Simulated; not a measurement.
# wB97M-V/6-311+G(d,p) run of C2H2BF (SMILES C#CBF)

Aim: the vertical electron affinity of C2H2BF at wB97M-V/6-311+G**, from 2 runs. 

The calculation is run with an electronic-structure code.

68 further runs of the same task are left out: 68 set aside as unsound or not needed. Runs told in other sessions of the task aren't counted.

## 1. The molecule

C2H2BF has 6 atoms, charge 0, and is taken as a singlet. SMILES: `C#CBF`. Geometry: relaxed at PBE0-D4/def2-TZVP.

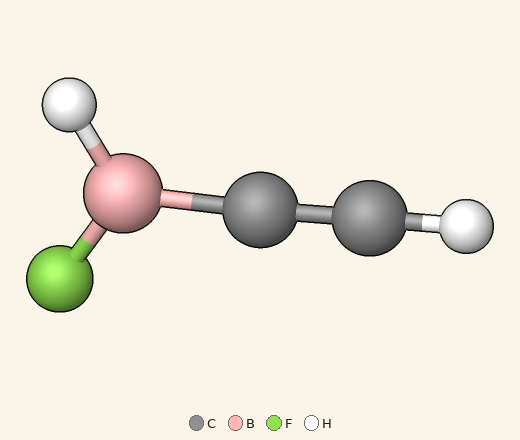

The structure, seen from a chosen angle (carbon grey, boron pink, fluorine green, hydrogen white).

## 2. The energy at wB97M-V/6-311+G(d,p)

The input, run.yaml:

```yaml
crystal:
  periodic: [false, false, false]
  atoms:
    - {symbol: C, position_ang: [-0.021100, 0.988400, -1.258500]}
    - {symbol: C, position_ang: [0.000900, 0.222400, -0.327200]}
    - {symbol: B, position_ang: [0.026000, -0.684600, 0.891800]}
    - {symbol: F, position_ang: [0.064900, -1.994400, 0.729000]}
    - {symbol: H, position_ang: [-0.040400, 1.658500, -2.087600]}
    - {symbol: H, position_ang: [0.011700, -0.254300, 2.006400]}
basis:
  gaussian:
    orbitals: 6-311+G_st__st_.json
accuracy: high
hamiltonian:
  xc: {name: wB97M-V}
output: {orbitals: {seedname: orbitals}}
```

The basis set 6-311+G** is read from a file made from the Basis Set Exchange's data (not shown).

The run is started by

```sh
$ dft run run.yaml --threads 1 --pin off --max-ram 2610MiB --events-out events.jsonl --progress --plain --runs-dir runs
```

The program printed:

```text
Warning: RAYON_NUM_THREADS=1 ignored (pool sized by the plan → 1); use --threads N
Functional definition: wB97M-V
  name "wB97M-V"
  parameter omega = 0.3/bohr
  parameter cx = 0.15
  parameter cx01 = 1.007
  parameter cx10 = 0.259
  parameter css00 = 0.443
  parameter css04 = -1.437
  parameter css10 = -4.535
  parameter css20 = -3.390
  parameter css43 = 4.278
  parameter cos00 = 1.000
  parameter cos10 = 1.358
  parameter cos20 = 2.924
  parameter cos21 = -8.812
  parameter cos60 = -1.390
  parameter cos61 = 9.142
  parameter b = 6.0
  parameter c = 0.01
  gx(w, u) = 1 - cx + cx01*u + cx10*w
  gss(w, u) = css00 + css04*u^4 + css10*w + css20*w^2 + css43*w^4*u^3
  gos(w, u) = cos00 + cos10*w + (cos20 + cos21*u)*w^2 + (cos60 + cos61*u)*w^6
  exchange = spin_sum(e_x_unif_sr(omega)*gx(b97_w, b97_u_x)) + cx*exact_x_sr(omega) + exact_x_lr(omega)
  correlation = spin_sum(e_c_pw_mod_same_spin*gss(b97_w, b97_u_same))
      + integral(e_c_pw_mod_opposite_spin*gos(b97_w_opposite, b97_u_opposite)) + vv10(b, c)
1770 factors; integrals over basis functions are off by at most 3.4e-9 eV
379 factors; integrals over basis functions are off by at most 1.7e-9 eV
mean field evaluation 1: about -5495.5260 eV, gradient 4.1e1 eV
mean field evaluation 2: about -5497.0449 eV, gradient 3.4e1 eV
mean field evaluation 4: about -5498.9331 eV, gradient 1.7e0 eV
mean field evaluation 8: about -5498.9418 eV, gradient 2.0e-1 eV
mean field evaluation 16: about -5498.9419 eV, gradient 2.8e-5 eV
mean field -5498.94194314 eV, -202.0823890935 hartree, gradient 2.7e-8 eV, S^2 0.000000; 0 other end points of the search recorded, 0 dependent functions left out
reference -5498.94195136 eV, -202.0823893956 hartree; 14, 14 occupied and 86, 86 virtual orbitals, 1770 factors
Total energy: -5498.94195136 eV, -202.0823893956 hartree
```

Run time: 47 s. Hardware: 1 thread of Arm Neoverse V1, shared host; peak memory 0.48 GiB.

## 3. The doublet anion at the same level

The input, input.yaml:

```yaml
crystal:
  periodic: [false, false, false]
  atoms:
    - {symbol: C, position_ang: [-0.021100, 0.988400, -1.258500]}
    - {symbol: C, position_ang: [0.000900, 0.222400, -0.327200]}
    - {symbol: B, position_ang: [0.026000, -0.684600, 0.891800]}
    - {symbol: F, position_ang: [0.064900, -1.994400, 0.729000]}
    - {symbol: H, position_ang: [-0.040400, 1.658500, -2.087600]}
    - {symbol: H, position_ang: [0.011700, -0.254300, 2.006400]}
basis:
  gaussian: {orbitals: 6-311+G_st__st_.json}
total_charge: -1
magnetization: {spin_polarized: true, initial_magnetization: 1}
hamiltonian: {xc: {name: wB97M-V}}
accuracy: high
output: {orbitals: {seedname: orbitals}}
```

The basis set 6-311+G** is read from a file made from the Basis Set Exchange's data (not shown).

The run is started by

```sh
$ dft run input.yaml --threads 1 --pin off --max-ram 2610MiB --events-out events.jsonl --progress --plain --runs-dir runs
```

The program printed:

```text
Warning: RAYON_NUM_THREADS=1 ignored (pool sized by the plan → 1); use --threads N
[... 19 set-up lines as earlier in the session ...]
  gx(w, u) = 1 - cx + cx01*u + cx10*w
  gss(w, u) = css00 + css04*u^4 + css10*w + css20*w^2 + css43*w^4*u^3
  gos(w, u) = cos00 + cos10*w + (cos20 + cos21*u)*w^2 + (cos60 + cos61*u)*w^6
[... 2 set-up lines as earlier in the session ...]
      + integral(e_c_pw_mod_opposite_spin*gos(b97_w_opposite, b97_u_opposite)) + vv10(b, c)
1770 factors; integrals over basis functions are off by at most 3.4e-9 eV
379 factors; integrals over basis functions are off by at most 1.7e-9 eV
mean field evaluation 1: about -5495.3692 eV, gradient 2.5e1 eV
mean field evaluation 2: about -5496.0929 eV, gradient 2.4e1 eV
mean field evaluation 4: about -5498.6214 eV, gradient 1.5e0 eV
mean field evaluation 8: about -5498.7401 eV, gradient 2.9e-1 eV
mean field evaluation 16: about -5498.7433 eV, gradient 3.8e-3 eV
mean field evaluation 32: about -5498.7433 eV, gradient 4.1e-7 eV
mean field -5498.74326608 eV, -202.0750878466 hartree, gradient 9.0e-8 eV, S^2 0.757407; 2 other end points of the search recorded, 0 dependent functions left out
reference -5498.74326864 eV, -202.0750879405 hartree; 15, 14 occupied and 85, 86 virtual orbitals, 1770 factors
Total energy: -5498.74326864 eV, -202.0750879405 hartree
```

Run time: 1.7 min. Hardware: 1 thread of Arm Neoverse V1, shared host; peak memory 0.85 GiB.

## 4. Summary of results

Level: wB97M-V/6-311+G**.

| quantity | value |
| --- | --- |
| singlet C2H2BF: total energy | -202.08239 Eh |
| singlet C2H2BF: HOMO energy | -10.95 eV |
| singlet C2H2BF: LUMO energy | 0.05 eV |
| singlet C2H2BF: HOMO–LUMO gap | 11.00 eV |
| doublet anion: total energy | -202.07509 Eh |
| doublet anion: HOMO energy (highest over α and β) | 0.29 eV |
| doublet anion: LUMO energy (lowest over α and β) | 4.07 eV |
| doublet anion: ⟨S²⟩ | 0.757 |
| vertical electron affinity (to the doublet anion) | -0.199 eV |

In words: The anion lies 0.20 eV (19.2 kJ/mol) above the neutral: the electron isn't bound at this level, and such a value depends on the basis. The HOMO (doublet anion) lies at positive energy, 0.29 eV, from the functional's self-interaction, a short basis or an electron that isn't bound; only total energies against the neutral tell.
